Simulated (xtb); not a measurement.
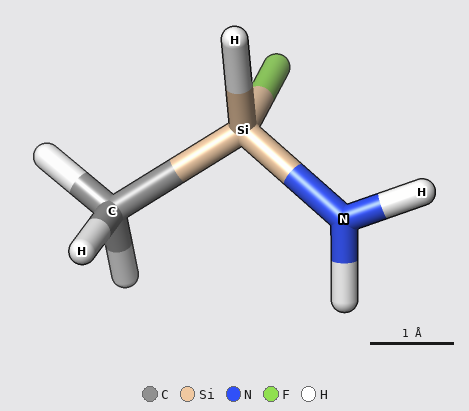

*The structure (stick view, seen at a tilt).*

# CH₆FNSi: calculation of the molecule and its ions

CH₆FNSi, SMILES C[SiH](N)F, computed with GFN2-xTB (xtb 6.7.1).

The geometry was optimised with GFN2-xTB.

The input (geo.gen):
```
10 C
 C Si N F H
   1  1     -0.61140800      1.24121900     -0.20214500
   2  2     -0.17437800     -0.59084000     -0.33351800
   3  3      1.28231300     -0.87883200      0.51997200
   4  4     -1.42069700     -1.42950200      0.28903300
   5  5     -1.54721400      1.44981300     -0.71201600
   6  5     -0.72710500      1.55329300      0.83233800
   7  5      0.15526300      1.86237900     -0.65301300
   8  5     -0.04829100     -1.13506900     -1.67482500
   9  5      1.62592200     -1.81720000      0.63337800
  10  5      1.54869500     -0.30636200      1.30369600
```

File xcontrol:
```
$scc
   guess=gasteiger
   temp=5000
   broydamp=0.1
$end
```

Launch command:
```bash
xtb geo.gen --gfn 2 --input xcontrol --chrg 0 --vomega --dipole | tee run.log
```

What the program printed:
```
* xtb version 6.7.1
   ID    Z sym.   atoms
    1    6 C      1
    2   14 Si     2
    3    7 N      3
    4    9 F      4
    5    1 H      5-10

           -------------------------------------------------
          |                Calculation Setup                |
           -------------------------------------------------

          program call               : xtb geo.gen --gfn 2 --input xcontrol --chrg 0 --vomega --dipole
          coordinate file            : geo.gen
          omp threads                :                     1

using GFN CN
 sum q :  0.3330669D-15
 point charge moment (au)
     X       Y       Z
   0.3043   0.2766  -0.2409  total (Debye):    1.211

           -------------------------------------------------
          |                 G F N 2 - x T B                 |
           -------------------------------------------------

      * Hamiltonian:
        H0-scaling (s, p, d)           1.850000    2.230000    2.230000
        zeta-weighting                 0.500000
      * Dispersion:
        s8                             2.700000
        a1                             0.520000
        a2                             5.000000
        s9                             5.000000
      * Repulsion:
        kExp                           1.500000    1.000000
        rExp                           1.000000
      * Coulomb:
        alpha                          2.000000
        third order                    shell-resolved
        anisotropic                    true
        a3                             3.000000
        a5                             4.000000
        cn-shift                       1.200000
        cn-exp                         4.000000
        max-rad                        5.000000

          ...................................................
          :                      SETUP                      :
          :.................................................:
          :  # basis functions                  28          :
          :  # atomic orbitals                  27          :
          :  # shells                           15          :
          :  # electrons                        26          :
          :  max. iterations                   250          :
          :  Hamiltonian                  GFN2-xTB          :
          :  restarted?                      false          :
          :  GBSA solvation                  false          :
          :  PC potential                    false          :
          :  electronic temp.         5000.0000000     K    :
          :  accuracy                    1.0000000          :
          :  -> integral cutoff          0.2500000E+02      :
          :  -> integral neglect         0.1000000E-07      :
          :  -> SCF convergence          0.1000000E-05 Eh   :
          :  -> wf. convergence          0.1000000E-03 e    :
          :  Broyden damping             0.1000000          :
          :  net charge                          0          :
          :  unpaired electrons                  0          :
          ...................................................

 iter      E             dE          RMSdq      gap      omega  full diag
   1    -14.7703454 -0.147703E+02  0.509E+00    7.36       0.0  T
   2    -14.7814679 -0.111224E-01  0.444E+00    7.23       1.0  T
   3    -14.7754937  0.597412E-02  0.188E+00    5.89       1.0  T
   4    -14.7940985 -0.186048E-01  0.156E+00    6.32       1.0  T
   5    -14.7923326  0.176591E-02  0.129E+00    6.27       1.0  T
   6    -14.7985874 -0.625479E-02  0.472E-01    6.62       1.0  T
   7    -14.7994662 -0.878818E-03  0.202E-01    6.77       1.0  T
   8    -14.7995210 -0.548009E-04  0.133E-01    6.79       1.0  T
   9    -14.7995654 -0.443721E-04  0.846E-02    6.77       1.0  T
  10    -14.7995745 -0.907614E-05  0.281E-02    6.74       1.1  T
  11    -14.7995775 -0.303299E-05  0.147E-02    6.75       2.1  T
  12    -14.7995781 -0.542858E-06  0.960E-03    6.75       3.3  T
  13    -14.7995784 -0.345258E-06  0.205E-03    6.76      15.4  T
  14    -14.7995784 -0.997376E-08  0.143E-03    6.75      22.1  T
  15    -14.7995784 -0.135586E-07  0.457E-04    6.75      69.2  T
  16    -14.7995784 -0.445741E-10  0.405E-04    6.75      78.1  T

   *** convergence criteria satisfied after 16 iterations ***

         #    Occupation            Energy/Eh            Energy/eV
      -------------------------------------------------------------
         1        2.0000           -0.8309703             -22.6119
       ...           ...                  ...                  ...
         7        2.0000           -0.4935206             -13.4294
         8        2.0000           -0.4899452             -13.3321
         9        2.0000           -0.4666062             -12.6970
        10        2.0000           -0.4642127             -12.6319
        11        2.0000           -0.4430297             -12.0555
        12        1.9997           -0.4096131             -11.1461
        13        1.9992           -0.3945009             -10.7349 (HOMO)
        14        0.0007           -0.1462931              -3.9808 (LUMO)
        15        0.0004           -0.1370101              -3.7282
        16        0.0001           -0.1102772              -3.0008
        17                          0.0016301               0.0444
        18                          0.0309043               0.8409
       ...                                ...                  ...
        27                          0.8747474              23.8031
      -------------------------------------------------------------
                  HL-Gap            0.2482078 Eh            6.7541 eV
             Fermi-level           -0.2714067 Eh           -7.3854 eV

 SCC (total)                   0 d,  0 h,  0 min,  0.003 sec
 SCC setup                      ...        0 min,  0.000 sec (  1.784%)
 Dispersion                     ...        0 min,  0.000 sec (  0.846%)
 classical contributions        ...        0 min,  0.000 sec (  0.418%)
 integral evaluation            ...        0 min,  0.000 sec ( 13.063%)
 iterations                     ...        0 min,  0.002 sec ( 59.714%)
 molecular gradient             ...        0 min,  0.001 sec ( 22.521%)
 printout                       ...        0 min,  0.000 sec (  1.438%)

         :::::::::::::::::::::::::::::::::::::::::::::::::::::
         ::                     SUMMARY                     ::
         :::::::::::::::::::::::::::::::::::::::::::::::::::::
         :: total energy             -14.657840671563 Eh    ::
         :: gradient norm              0.000903180821 Eh/a0 ::
         :: HOMO-LUMO gap              6.754078056888 eV    ::
         ::.................................................::
         :: SCC energy               -14.799574720013 Eh    ::
         :: -> isotropic ES            0.040993311730 Eh    ::
         :: -> anisotropic ES          0.004120687782 Eh    ::
         :: -> anisotropic XC          0.003426332552 Eh    ::
         :: -> dispersion             -0.004650615388 Eh    ::
         :: repulsion energy           0.141734048450 Eh    ::
         :: add. restraining           0.000000000000 Eh    ::
         :: total charge              -0.000000000000 e     ::
         :::::::::::::::::::::::::::::::::::::::::::::::::::::

           -------------------------------------------------
          |        vertical delta SCC IP calculation        |
           -------------------------------------------------

 iter      E             dE          RMSdq      gap      omega  full diag
   1    -14.2602960 -0.142603E+02  0.222E+00    6.75       0.0  T
   2    -14.2835534 -0.232574E-01  0.176E+00    6.95       1.0  T
   3    -14.2965715 -0.130181E-01  0.141E+00    6.95       1.0  T
   4    -14.3004429 -0.387138E-02  0.997E-01    6.93       1.0  T
   5    -14.3011940 -0.751155E-03  0.663E-01    6.93       1.0  T
   6    -14.3010736  0.120460E-03  0.573E-01    6.95       1.0  T
   7    -14.3012699 -0.196326E-03  0.277E-01    6.99       1.0  T
   8    -14.3012462  0.237392E-04  0.247E-01    6.98       1.0  T
   9    -14.3013136 -0.674853E-04  0.699E-02    6.96       1.0  T
  10    -14.3013178 -0.413256E-05  0.402E-02    6.97       1.0  T
  11    -14.3013203 -0.252988E-05  0.240E-02    6.97       1.3  T
  12    -14.3013214 -0.109562E-05  0.151E-02    6.97       2.1  T
  13    -14.3013221 -0.710790E-06  0.685E-03    6.97       4.6  T
  14    -14.3013222 -0.716473E-07  0.383E-03    6.97       8.3  T
  15    -14.3013222 -0.308052E-07  0.911E-04    6.97      34.7  T
  16    -14.3013222 -0.983283E-09  0.699E-04    6.97      45.2  T
     SCC iter.                  ...        0 min,  0.002 sec
     gradient                   ...        0 min,  0.001 sec
------------------------------------------------------------------------
empirical IP shift (eV):    4.8455
delta SCC IP (eV):    8.7127
------------------------------------------------------------------------
           -------------------------------------------------
          |        vertical delta SCC EA calculation        |
           -------------------------------------------------

 iter      E             dE          RMSdq      gap      omega  full diag
   1    -14.7011475 -0.147011E+02  0.404E+00    0.30       0.0  T
   2    -14.7643731 -0.632256E-01  0.362E+00    0.29       1.0  T
   3    -14.8223680 -0.579949E-01  0.294E+00    0.27       1.0  T
   4    -14.8336277 -0.112596E-01  0.189E+00    0.26       1.0  T
   5    -14.8302552  0.337249E-02  0.153E+00    0.26       1.0  T
   6    -14.8338749 -0.361975E-02  0.136E+00    0.23       1.0  T
   7    -14.8352268 -0.135192E-02  0.726E-01    0.19       1.0  T
   8    -14.8352114  0.153852E-04  0.342E-01    0.16       1.0  T
   9    -14.8351137  0.977650E-04  0.229E-01    0.15       1.0  T
  10    -14.8352598 -0.146123E-03  0.186E-01    0.16       1.0  T
  11    -14.8353000 -0.402118E-04  0.758E-02    0.15       1.0  T
  12    -14.8353082 -0.813810E-05  0.444E-02    0.15       1.0  T
  13    -14.8353100 -0.181856E-05  0.771E-03    0.15       4.1  T
  14    -14.8353100  0.240808E-07  0.918E-03    0.15       3.4  T
  15    -14.8353100 -0.404141E-07  0.319E-03    0.15       9.9  T
  16    -14.8353100 -0.598739E-08  0.195E-03    0.15      16.3  T
  17    -14.8353100 -0.723941E-08  0.546E-04    0.15      57.9  T
  18    -14.8353100 -0.175968E-09  0.195E-04    0.15     162.2  T
     SCC iter.                  ...        0 min,  0.002 sec
     gradient                   ...        0 min,  0.001 sec
------------------------------------------------------------------------
empirical EA shift (eV):    4.8455
delta SCC EA (eV):   -3.8732
------------------------------------------------------------------------

------------------------------------------------------------------------
Calculation of global electrophilicity index (IP+EA)²/(8·(IP-EA))
Global electrophilicity index (eV):    0.2326
------------------------------------------------------------------------
           -------------------------------------------------
          |                Property Printout                |
           -------------------------------------------------

    * Orbital Energies and Occupations

         #    Occupation            Energy/Eh            Energy/eV
      -------------------------------------------------------------
         1        2.0000           -0.5813666             -15.8198
         2        2.0000           -0.4253889             -11.5754
         3        2.0000           -0.3760798             -10.2337
         4        2.0000           -0.3516473              -9.5688
         5        2.0000           -0.3048948              -8.2966
         6        2.0000           -0.2695268              -7.3342
         7        2.0000           -0.2692397              -7.3264
         8        2.0000           -0.2592639              -7.0549
         9        2.0000           -0.2584929              -7.0339
        10        2.0000           -0.2554222              -6.9504
        11        2.0000           -0.2073949              -5.6435
        12        1.9999           -0.1758045              -4.7839
        13        1.9998           -0.1595007              -4.3402
        14        0.4976            0.1149750               3.1286 (HOMO)
        15        0.4097            0.1206022               3.2818 (LUMO)
        16        0.0929            0.1508982               4.1061
        17        0.0001            0.2646435               7.2013
        18        0.0000            0.2833796               7.7112
        19        0.0000            0.2944101               8.0113
        20                          0.3850184              10.4769
        21                          0.4243006              11.5458
        22                          0.4303577              11.7106
        23                          0.4604257              12.5288
        24                          0.5877605              15.9938
        25                          0.8149821              22.1768
       ...                                ...                  ...
        27                          1.1316695              30.7943
      -------------------------------------------------------------
                  HL-Gap            0.0056272 Eh            0.1531 eV
             Fermi-level            0.0453088 Eh            1.2329 eV

     #   Z          covCN         q      C6AA      α(0)
     1   6 C        3.651    -0.161    23.979     7.033
     2  14 Si       3.323     0.274   123.083    22.337
     3   7 N        2.541    -0.456    32.000     8.401
     4   9 F        0.705    -0.388    13.382     4.319
     5   1 H        0.925    -0.066     4.512     3.322
     6   1 H        0.925    -0.068     4.560     3.339
     7   1 H        0.925    -0.061     4.381     3.273
     8   1 H        0.921    -0.185     9.732     4.879
     9   1 H        0.861     0.053     2.299     2.375
    10   1 H        0.861     0.058     2.236     2.342

 Mol. C6AA /au·bohr⁶  :       1391.599045
 Mol. C8AA /au·bohr⁸  :      40940.592071
 Mol. α(0) /au        :         61.621217

Wiberg/Mayer (AO) data.
largest (>0.10) Wiberg bond orders for each atom

 ---------------------------------------------------------------------------
     #   Z sym  total        # sym  WBO       # sym  WBO       # sym  WBO
 ---------------------------------------------------------------------------
     1   6 C    3.876 --     7 H    1.012     5 H    1.012     6 H    0.999
                             2 Si   0.745
     2  14 Si   3.323 --     3 N    0.909     4 F    0.886     8 H    0.841
                             1 C    0.745
     3   7 N    2.984 --     9 H    0.986    10 H    0.978     2 Si   0.909
     4   9 F    0.987 --     2 Si   0.886
     5   1 H    0.993 --     1 C    1.012
     6   1 H    0.988 --     1 C    0.999
     7   1 H    0.994 --     1 C    1.012
     8   1 H    0.954 --     2 Si   0.841
     9   1 H    0.982 --     3 N    0.986
    10   1 H    0.977 --     3 N    0.978
 ---------------------------------------------------------------------------

Topologies differ in total number of bonds
Writing topology from bond orders to xtbtopo.mol

molecular dipole:
                 x           y           z       tot (Debye)
 q only:        0.652       0.706       0.079
   full:        0.650       1.054       0.983       4.019
molecular quadrupole (traceless):
                xx          xy          yy          xz          yz          zz
 q only:       -0.882      -0.592      -2.864      -0.092       0.442       3.746
  q+dip:       -1.338      -2.067      -2.365       0.844      -1.043       3.703
   full:       -1.417      -2.839      -1.218       1.642      -0.998       2.635

           -------------------------------------------------
          | TOTAL ENERGY              -14.693572247504 Eh   |
          | GRADIENT NORM               0.101508158332 Eh/α |
          | HOMO-LUMO GAP               0.153122940880 eV   |
           -------------------------------------------------

------------------------------------------------------------------------
------------------------------------------------------------------------
 total:
 *  cpu-time:     0 d,  0 h,  0 min,  0.015 sec
 * ratio c/w:     1.000 speedup
 SCF:
 *  cpu-time:     0 d,  0 h,  0 min,  0.009 sec
 * ratio c/w:     1.000 speedup
```

Standard error:
```
normal termination of xtb
```

Results in brief:

| quantity | value |
| --- | --- |
| outcome | converged |
| electrons treated | 26 |
| total energy | −14.657841 hartree |
| dispersion energy | −0.004651 hartree |
| basis functions | 28 |
| hardware | 1 thread of AMD EPYC (Zen 5), 16 GiB of memory available, shared host |
| peak memory | 0.072 GiB |

Notes:

Settings chosen away from the usual ones: method = gfn2-xtb; task = vomega; x = {"guess": "gasteiger", "etemp": 5000, "broyden_damping": 0.1}; geo = {"prev": 1}; partner = base. These settings are looser than, or depart from, a standard set-up, so the numbers are not reference values for this system.
